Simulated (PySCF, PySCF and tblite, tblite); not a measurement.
# C6H10Cl2O: a path driven as ring inversion, and NMR exchange, part 2 of 3

PySCF and tblite. Atoms count from 0.

## 13. Saddle search, leg 6

Job settings and geometry (Å):

```
{"job": {"xc": "GFN2-xTB", "basis": "xTB", "kind": "saddle"}, "charge": 0, "multiplicity": 1}
Cl    -1.557120     0.282997     2.173309
C     -1.509342     0.072016     0.378150
C     -0.755119    -1.219390     0.015652
C      0.463057    -1.033434    -0.887425
C      1.635503    -0.355588    -0.188074
Cl     2.329561    -1.434999     1.056170
C      1.214386     0.964283     0.475495
O      0.334330     1.673400    -0.361589
C     -1.045723     1.372641    -0.284760
H     -2.564601    -0.034688     0.114445
H     -0.429814    -1.717044     0.930947
H     -1.452090    -1.892531    -0.486492
H      0.203957    -0.432384    -1.760508
H      0.786728    -2.015438    -1.237267
H      2.433489    -0.180087    -0.913290
H      2.084400     1.612942     0.605002
H      0.779111     0.773243     1.459974
H     -1.402244     1.361665    -1.322928
H     -1.548468     2.202396     0.233189
```

The log of the run:

```text
step      E/eV     max force
  0    -846.71751   0.0262
  1    -846.71812   0.0058
  2    -846.71812   0.0000
lowest wavenumbers (cm-1): -28.0 99.7 158.3 203.2 282.2 294.3
```

Point group C1; 1 imaginary mode, 28i cm⁻¹, carried by Cl5, Cl0, O7. Steps downhill from it reached both ends.

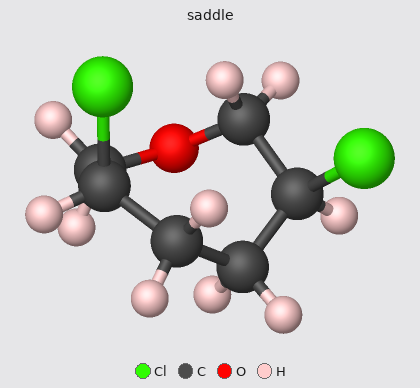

The saddle point.

## 14. Shieldings, start: PBE/pcSseg-1 in tetrahydrofuran

Job settings and geometry (Å):

```
{"job": {"kind": "nmr", "xc": "PBE", "basis": "pcSseg-1", "solvent": "tetrahydrofuran", "pop": false}, "charge": 0, "multiplicity": 1}
Cl    -2.532774    -0.344062     1.569131
C     -1.718535     0.174888     0.058032
C     -0.949745    -0.998338    -0.539859
C      0.375775    -1.308660     0.160347
C      1.513819    -0.479219    -0.422188
Cl     3.074837    -1.076755     0.216811
C      1.431151     1.015044    -0.094873
O      0.218184     1.609159    -0.485367
C     -0.855174     1.404019     0.398437
H     -2.523933     0.455224    -0.624983
H     -1.596453    -1.876201    -0.501779
H     -0.757860    -0.771249    -1.591190
H      0.617108    -2.363046     0.015308
H      0.287454    -1.135062     1.234147
H      1.555954    -0.619022    -1.506027
H      2.213007     1.548403    -0.642507
H      1.599361     1.157858     0.982177
H     -1.477806     2.301892     0.339500
H     -0.484173     1.314379     1.427421
```

The log of the run:

```text
coarse grid: 17056 points
cycle   1  E = -1229.2630049875  dE =  8.775e-01  |g| = 6.640e-01  |ddm| = 3.981e+00
cycle   2  E = -1229.0728593276  dE =  1.901e-01  |g| = 1.192e+00  |ddm| = 2.156e+00
cycle   3  E = -1229.3487800702  dE = -2.759e-01  |g| = 1.974e-01  |ddm| = 1.690e+00
cycle   4  E = -1229.3563419314  dE = -7.562e-03  |g| = 5.134e-02  |ddm| = 2.365e-01
cycle   5  E = -1229.3568059308  dE = -4.640e-04  |g| = 1.982e-02  |ddm| = 5.759e-02
cycle   6  E = -1229.3568893930  dE = -8.346e-05  |g| = 5.365e-03  |ddm| = 2.387e-02
cycle   7  E = -1229.3568949578  dE = -5.565e-06  |g| = 1.804e-03  |ddm| = 6.686e-03
final grid: 155672 points
cycle   8  E = -1229.4445584144  dE = -8.388e-05  |g| = 1.909e-02  |ddm| = 5.642e-02
cycle   9  E = -1229.4443876822  dE =  1.707e-04  |g| = 3.532e-02  |ddm| = 4.139e-02
cycle  10  E = -1229.4446262897  dE = -2.386e-04  |g| = 3.931e-03  |ddm| = 3.063e-02
cycle  11  E = -1229.4446290588  dE = -2.769e-06  |g| = 9.329e-04  |ddm| = 4.633e-03
cycle  12  E = -1229.4446292505  dE = -1.917e-07  |g| = 1.966e-04  |ddm| = 1.087e-03
cycle  13  E = -1229.4446292585  dE = -7.951e-09  |g| = 7.054e-05  |ddm| = 2.917e-04
cycle  14  E = -1229.4446292596  dE = -1.123e-09  |g| = 1.824e-05  |ddm| = 7.372e-05
cycle  15  E = -1229.4446292597  dE = -7.685e-11  |g| = 4.726e-06  |ddm| = 2.084e-05
converged SCF energy = -1229.4446292597

GIAO shielding tensors (ppm)
atom      isotropic    diamagn.    paramagn.     s11        s22        s33       span
  0 Cl     776.679    1146.730    -370.051    544.625    720.850   1064.561    519.936
  1 C      115.433     248.708    -133.275     85.469    116.684    144.146     58.677
  2 C      144.509     246.415    -101.905    135.828    139.379    158.321     22.493
  3 C      145.964     247.124    -101.160    123.340    144.279    170.274     46.933
  4 C      115.853     247.221    -131.369     88.473    113.632    145.453     56.979
  5 Cl     784.322    1145.848    -361.527    597.624    690.061   1065.281    467.657
  6 C       94.419     242.988    -148.570     59.970     75.747    147.539     87.569
  7 O      257.226     395.921    -138.695    220.723    273.613    277.342     56.619
  8 C       98.156     244.159    -146.003     56.749     83.334    154.385     97.636
  9 H       27.057      29.649      -2.592     22.515     26.327     32.328      9.814
 10 H       29.407      29.639      -0.233     24.094     29.065     35.060     10.966
 11 H       29.326      30.733      -1.407     25.475     28.438     34.066      8.590
 12 H       29.451      29.609      -0.158     23.042     30.512     34.799     11.758
 13 H       29.478      29.838      -0.360     25.724     30.529     32.182      6.458
 14 H       27.607      29.888      -2.281     22.784     28.932     31.105      8.321
 15 H       26.968      27.968      -1.000     21.824     28.365     30.716      8.891
 16 H       28.212      28.835      -0.623     23.278     29.858     31.500      8.222
 17 H       26.759      28.047      -1.288     21.674     27.661     30.944      9.270
 18 H       28.125      29.314      -1.189     23.642     29.624     31.109      7.468
```

It took 57 s on 1 thread of Arm Neoverse N1, shared host; peak memory 0.89 GiB.

In short: HOMO -6.21 eV, LUMO -0.45 eV; dipole 1.93 D.

## 15. Shieldings, saddle of leg 4: PBE/pcSseg-1 in tetrahydrofuran

Job settings and geometry (Å):

```
{"job": {"kind": "nmr", "xc": "PBE", "basis": "pcSseg-1", "solvent": "tetrahydrofuran", "pop": false}, "charge": 0, "multiplicity": 1}
Cl    -3.121510     0.261817     0.854074
C     -1.598244     0.299797    -0.105858
C     -1.057604    -1.144054    -0.181138
C      0.438026    -1.380361     0.063662
C      1.313025    -0.340513    -0.623758
Cl     2.887843    -1.035659    -1.106037
C      1.565551     0.823684     0.342228
O      0.446298     1.065991     1.154037
C     -0.706408     1.440437     0.453815
H     -1.930282     0.609717    -1.099808
H     -1.596895    -1.753053     0.545464
H     -1.308815    -1.530071    -1.171592
H      0.677846    -2.375821    -0.312604
H      0.652127    -1.362873     1.133109
H      0.848021     0.002412    -1.551640
H      1.852271     1.729457    -0.211817
H      2.369653     0.563007     1.034370
H     -0.431042     2.102325    -0.380098
H     -1.299860     2.023762     1.163592
```

The log of the run:

```text
coarse grid: 17056 points
cycle   1  E = -1229.2451700055  dE =  8.768e-01  |g| = 6.691e-01  |ddm| = 3.978e+00
cycle   2  E = -1229.0537750548  dE =  1.914e-01  |g| = 1.200e+00  |ddm| = 2.209e+00
cycle   3  E = -1229.3329768333  dE = -2.792e-01  |g| = 1.905e-01  |ddm| = 1.719e+00
cycle   4  E = -1229.3399157165  dE = -6.939e-03  |g| = 5.165e-02  |ddm| = 2.249e-01
cycle   5  E = -1229.3403952361  dE = -4.795e-04  |g| = 1.947e-02  |ddm| = 5.691e-02
cycle   6  E = -1229.3404760222  dE = -8.079e-05  |g| = 5.510e-03  |ddm| = 2.354e-02
cycle   7  E = -1229.3404820899  dE = -6.068e-06  |g| = 1.789e-03  |ddm| = 6.859e-03
final grid: 155672 points
cycle   8  E = -1229.4281700694  dE = -7.654e-05  |g| = 1.826e-02  |ddm| = 4.793e-02
cycle   9  E = -1229.4280149141  dE =  1.552e-04  |g| = 3.352e-02  |ddm| = 3.905e-02
cycle  10  E = -1229.4282327501  dE = -2.178e-04  |g| = 3.869e-03  |ddm| = 2.874e-02
cycle  11  E = -1229.4282355041  dE = -2.754e-06  |g| = 8.299e-04  |ddm| = 4.536e-03
cycle  12  E = -1229.4282356549  dE = -1.508e-07  |g| = 1.849e-04  |ddm| = 9.267e-04
cycle  13  E = -1229.4282356625  dE = -7.582e-09  |g| = 5.248e-05  |ddm| = 2.646e-04
cycle  14  E = -1229.4282356631  dE = -5.737e-10  |g| = 1.747e-05  |ddm| = 5.573e-05
converged SCF energy = -1229.4282356631

GIAO shielding tensors (ppm)
atom      isotropic    diamagn.    paramagn.     s11        s22        s33       span
  0 Cl     661.676    1146.268    -484.592    302.106    648.587   1034.335    732.229
  1 C      117.491     245.392    -127.901     84.174    121.413    146.885     62.712
  2 C      140.522     243.668    -103.145    103.736    152.564    165.267     61.531
  3 C      144.682     246.595    -101.913    116.818    150.438    166.791     49.973
  4 C      119.172     247.533    -128.361     89.584    118.999    148.933     59.349
  5 Cl     767.272    1146.092    -378.820    565.264    680.847   1055.707    490.443
  6 C       98.819     243.227    -144.408     68.204     81.142    147.112     78.909
  7 O      265.156     396.524    -131.368    239.458    256.907    299.103     59.646
  8 C       95.453     241.897    -146.444     60.471     91.110    134.778     74.307
  9 H       27.032      29.442      -2.409     23.161     27.204     30.731      7.570
 10 H       29.244      29.116       0.128     23.173     30.547     34.013     10.840
 11 H       28.606      29.206      -0.600     23.587     29.165     33.065      9.479
 12 H       29.766      29.726       0.041     23.744     30.770     34.785     11.041
 13 H       28.541      30.309      -1.768     26.678     27.919     31.027      4.349
 14 H       27.610      30.748      -3.138     22.535     28.236     32.059      9.525
 15 H       27.462      28.382      -0.919     22.925     27.925     31.537      8.612
 16 H       27.863      29.025      -1.162     22.700     28.535     32.353      9.652
 17 H       27.247      29.021      -1.773     22.947     27.995     30.799      7.852
 18 H       26.884      28.487      -1.604     20.903     28.590     31.158     10.255
```

Run time: 69 s. Hardware: 1 thread of Arm Neoverse N1, shared host; peak memory 0.89 GiB.

This run: HOMO -6.19 eV, LUMO -0.80 eV; dipole 2.07 D.

Orbitals, density, ELF and potential are computed afterwards from the orbital file.

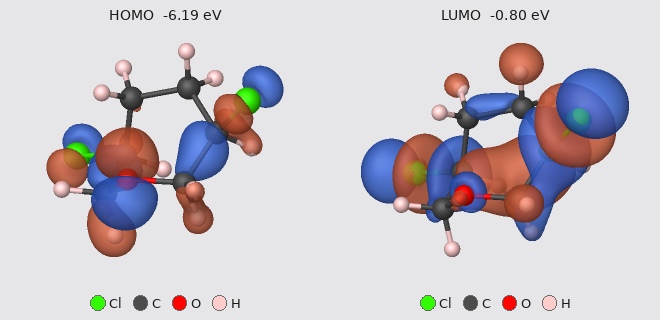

PBE/pcSseg-1 orbitals near the gap, drawn at the value that encloses 70 % of each; the two colours are the two signs.

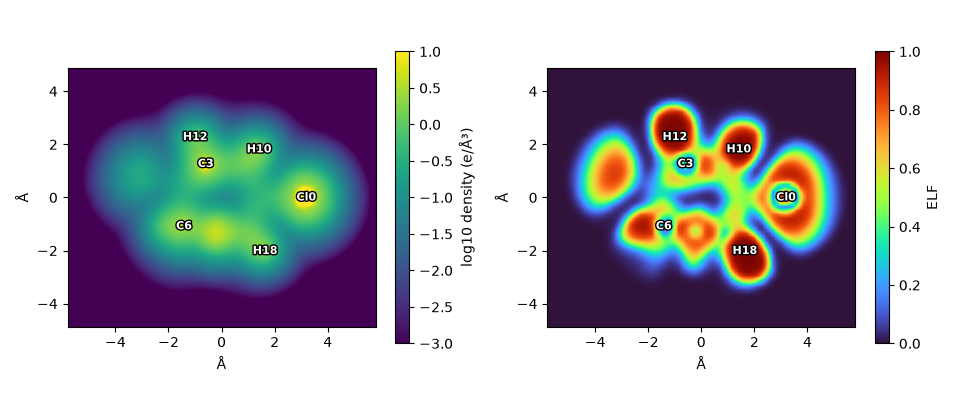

Density (left) and ELF (right) in a plane through or near 6 of the atoms.

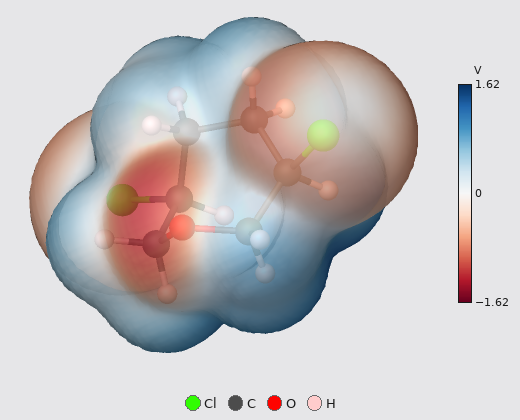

The potential that a unit positive charge feels on the 0.002 e/bohr³ surface, from -1.10 V near O7 to 1.62 V near H14.

## 16. Shieldings, end: PBE/pcSseg-1 in tetrahydrofuran

Job settings and geometry (Å):

```
{"job": {"kind": "nmr", "xc": "PBE", "basis": "pcSseg-1", "solvent": "tetrahydrofuran", "pop": false}, "charge": 0, "multiplicity": 1}
Cl    -1.161431     0.044429     2.207649
C     -1.476526     0.004174     0.429644
C     -0.832571    -1.238599    -0.193107
C      0.531801    -1.047479    -0.858098
C      1.585380    -0.349654    -0.005938
Cl     1.871424    -1.250698     1.512025
C      1.206196     1.117375     0.299045
O      0.213407     1.578413    -0.586615
C     -1.121453     1.358813    -0.196012
H     -2.564214    -0.094214     0.375146
H     -0.745730    -2.000089     0.584148
H     -1.514388    -1.624617    -0.954714
H      0.420047    -0.455559    -1.768721
H      0.906171    -2.033744    -1.138642
H      2.538069    -0.382491    -0.540732
H      2.073841     1.761443     0.132631
H      0.891354     1.229069     1.339908
H     -1.696893     1.475027    -1.120256
H     -1.437046     2.144752     0.507145
```

The log of the run:

```text
coarse grid: 17056 points
cycle   1  E = -1229.2473513220  dE =  8.840e-01  |g| = 6.773e-01  |ddm| = 3.977e+00
cycle   2  E = -1229.0632328465  dE =  1.841e-01  |g| = 1.191e+00  |ddm| = 2.139e+00
cycle   3  E = -1229.3377512315  dE = -2.745e-01  |g| = 1.824e-01  |ddm| = 1.638e+00
cycle   4  E = -1229.3439459617  dE = -6.195e-03  |g| = 5.334e-02  |ddm| = 2.088e-01
cycle   5  E = -1229.3444582848  dE = -5.123e-04  |g| = 2.012e-02  |ddm| = 6.058e-02
cycle   6  E = -1229.3445436357  dE = -8.535e-05  |g| = 5.264e-03  |ddm| = 2.453e-02
cycle   7  E = -1229.3445489539  dE = -5.318e-06  |g| = 2.060e-03  |ddm| = 6.951e-03
final grid: 155672 points
cycle   8  E = -1229.4313350804  dE = -8.392e-05  |g| = 1.868e-02  |ddm| = 6.039e-02
cycle   9  E = -1229.4311711809  dE =  1.639e-04  |g| = 3.435e-02  |ddm| = 3.952e-02
cycle  10  E = -1229.4314005477  dE = -2.294e-04  |g| = 3.887e-03  |ddm| = 2.916e-02
cycle  11  E = -1229.4314033000  dE = -2.752e-06  |g| = 8.728e-04  |ddm| = 4.493e-03
cycle  12  E = -1229.4314034684  dE = -1.685e-07  |g| = 1.563e-04  |ddm| = 8.876e-04
cycle  13  E = -1229.4314034738  dE = -5.363e-09  |g| = 4.598e-05  |ddm| = 2.185e-04
cycle  14  E = -1229.4314034743  dE = -4.707e-10  |g| = 1.342e-05  |ddm| = 5.378e-05
converged SCF energy = -1229.4314034743

GIAO shielding tensors (ppm)
atom      isotropic    diamagn.    paramagn.     s11        s22        s33       span
  0 Cl     679.194    1147.345    -468.151    334.782    717.054    985.746    650.964
  1 C      114.506     247.933    -133.427     79.862    124.473    139.184     59.322
  2 C      144.844     244.737     -99.893    125.317    136.949    172.266     46.949
  3 C      148.024     246.251     -98.227    138.856    148.694    156.522     17.667
  4 C      114.182     248.877    -134.695     82.998    116.687    142.861     59.863
  5 Cl     790.962    1146.859    -355.897    582.285    768.935   1021.665    439.380
  6 C      106.308     244.191    -137.883     72.008    101.179    145.738     73.729
  7 O      267.426     395.908    -128.482    225.605    271.494    305.178     79.573
  8 C      100.263     240.403    -140.140     71.696     97.972    131.122     59.425
  9 H       26.899      29.259      -2.360     21.839     26.111     32.747     10.907
 10 H       28.724      28.992      -0.268     26.270     27.648     32.253      5.983
 11 H       29.034      28.669       0.365     23.648     27.761     35.692     12.045
 12 H       28.557      30.156      -1.599     25.072     26.537     34.063      8.991
 13 H       29.804      28.956       0.848     24.803     27.766     36.842     12.038
 14 H       26.810      29.621      -2.811     22.243     25.682     32.506     10.263
 15 H       27.064      27.938      -0.874     21.990     27.191     32.011     10.021
 16 H       26.670      28.652      -1.983     26.013     26.873     27.124      1.111
 17 H       26.802      28.050      -1.248     22.259     26.306     31.841      9.582
 18 H       27.002      27.609      -0.608     21.441     27.347     32.217     10.777
```

Wall time 56 s (1 thread of Arm Neoverse N1, shared host); peak memory 0.89 GiB.

This run: HOMO -6.00 eV, LUMO -0.35 eV; dipole 3.59 D.

## 17. Single-point energy, minimum 3: PBE/pcSseg-1 in tetrahydrofuran

Job settings and geometry (Å):

```
{"job": {"kind": "sp", "xc": "PBE", "basis": "pcSseg-1", "solvent": "tetrahydrofuran", "pop": false}, "charge": 0, "multiplicity": 1}
Cl    -2.141336    -0.159597     1.853157
C     -1.688008     0.216876     0.161067
C     -1.062437    -1.018015    -0.476877
C      0.332969    -1.354588     0.053028
C      1.384196    -0.384992    -0.477671
Cl     2.988057    -1.180774    -0.534076
C      1.525534     0.884766     0.377108
O      0.341016     1.297924     1.004237
C     -0.786624     1.458216     0.182273
H     -2.622829     0.464764    -0.349418
H     -1.723842    -1.866274    -0.293445
H     -1.015273    -0.860130    -1.558202
H      0.591026    -2.363787    -0.271200
H      0.329492    -1.335764     1.143781
H      1.160458    -0.130657    -1.518045
H      1.935182     1.695264    -0.245406
H      2.216247     0.697780     1.203208
H     -0.503493     1.720187    -0.845639
H     -1.354754     2.291158     0.610236
```

The log of the run:

```text
coarse grid: 17056 points
cycle   1  E = -1229.2577151590  dE =  8.870e-01  |g| = 6.754e-01  |ddm| = 3.957e+00
cycle   2  E = -1229.0661557439  dE =  1.916e-01  |g| = 1.203e+00  |ddm| = 2.154e+00
cycle   3  E = -1229.3477025335  dE = -2.815e-01  |g| = 1.861e-01  |ddm| = 1.654e+00
cycle   4  E = -1229.3542810609  dE = -6.579e-03  |g| = 5.159e-02  |ddm| = 2.178e-01
cycle   5  E = -1229.3547550650  dE = -4.740e-04  |g| = 1.968e-02  |ddm| = 5.742e-02
cycle   6  E = -1229.3548369593  dE = -8.189e-05  |g| = 5.451e-03  |ddm| = 2.383e-02
cycle   7  E = -1229.3548428746  dE = -5.915e-06  |g| = 1.849e-03  |ddm| = 6.950e-03
final grid: 155672 points
cycle   8  E = -1229.4424375404  dE = -8.046e-05  |g| = 1.878e-02  |ddm| = 5.301e-02
cycle   9  E = -1229.4422738541  dE =  1.637e-04  |g| = 3.442e-02  |ddm| = 4.041e-02
cycle  10  E = -1229.4425042187  dE = -2.304e-04  |g| = 3.847e-03  |ddm| = 2.939e-02
cycle  11  E = -1229.4425069224  dE = -2.704e-06  |g| = 8.666e-04  |ddm| = 4.427e-03
cycle  12  E = -1229.4425070876  dE = -1.653e-07  |g| = 1.836e-04  |ddm| = 9.518e-04
cycle  13  E = -1229.4425070948  dE = -7.173e-09  |g| = 6.043e-05  |ddm| = 2.705e-04
cycle  14  E = -1229.4425070956  dE = -7.935e-10  |g| = 1.742e-05  |ddm| = 6.416e-05
converged SCF energy = -1229.4425070956
```

It took 30 s on 1 thread of Arm Neoverse N1, shared host; peak memory 0.86 GiB.

In short: HOMO -6.11 eV, LUMO -0.50 eV; dipole 4.01 D.

**Single-point energy, minimum 4: PBE/pcSseg-1 in tetrahydrofuran**

Job settings and geometry (Å):

```
{"job": {"kind": "sp", "xc": "PBE", "basis": "pcSseg-1", "solvent": "tetrahydrofuran", "pop": false}, "charge": 0, "multiplicity": 1}
Cl    -3.264081     0.364203     0.079635
C     -1.509592     0.249931    -0.265721
C     -0.975930    -1.060046     0.304743
C      0.390560    -1.444560    -0.287137
C      1.257627    -0.237586    -0.630306
Cl     2.869060    -0.806192    -1.160349
C      1.469516     0.734863     0.532437
O      0.282152     1.106195     1.189381
C     -0.789062     1.472052     0.358915
H     -1.440045     0.255378    -1.355790
H     -0.898570    -0.949714     1.386967
H     -1.686495    -1.860110     0.095173
H      0.247238    -2.022599    -1.202358
H      0.921072    -2.076118     0.426788
H      0.845291     0.293830    -1.491741
H      1.991807     1.626944     0.153019
H      2.087807     0.270048     1.304358
H     -0.458791     2.163137    -0.427907
H     -1.480063     2.004581     1.016781
```

The log of the run:

```text
coarse grid: 17056 points
cycle   1  E = -1229.2540562690  dE =  8.814e-01  |g| = 6.691e-01  |ddm| = 3.996e+00
cycle   2  E = -1229.0612377827  dE =  1.928e-01  |g| = 1.201e+00  |ddm| = 2.140e+00
cycle   3  E = -1229.3413562472  dE = -2.801e-01  |g| = 1.929e-01  |ddm| = 1.664e+00
cycle   4  E = -1229.3485117969  dE = -7.156e-03  |g| = 5.157e-02  |ddm| = 2.238e-01
cycle   5  E = -1229.3489832760  dE = -4.715e-04  |g| = 1.970e-02  |ddm| = 5.605e-02
cycle   6  E = -1229.3490653415  dE = -8.207e-05  |g| = 5.601e-03  |ddm| = 2.362e-02
cycle   7  E = -1229.3490714575  dE = -6.116e-06  |g| = 1.912e-03  |ddm| = 6.939e-03
final grid: 155672 points
cycle   8  E = -1229.4373949399  dE = -1.114e-04  |g| = 1.837e-02  |ddm| = 6.122e-02
cycle   9  E = -1229.4372410893  dE =  1.539e-04  |g| = 3.331e-02  |ddm| = 3.825e-02
cycle  10  E = -1229.4374596523  dE = -2.186e-04  |g| = 4.097e-03  |ddm| = 2.810e-02
cycle  11  E = -1229.4374627421  dE = -3.090e-06  |g| = 8.814e-04  |ddm| = 4.734e-03
cycle  12  E = -1229.4374629109  dE = -1.688e-07  |g| = 2.077e-04  |ddm| = 9.725e-04
cycle  13  E = -1229.4374629200  dE = -9.170e-09  |g| = 6.589e-05  |ddm| = 2.953e-04
cycle  14  E = -1229.4374629209  dE = -8.890e-10  |g| = 2.190e-05  |ddm| = 7.123e-05
converged SCF energy = -1229.4374629209
```

Wall time 31 s (1 thread of Arm Neoverse N1, shared host); peak memory 0.86 GiB.

Key values: HOMO -6.15 eV, LUMO -0.79 eV; dipole 1.12 D.

[end of part 2 of 3]
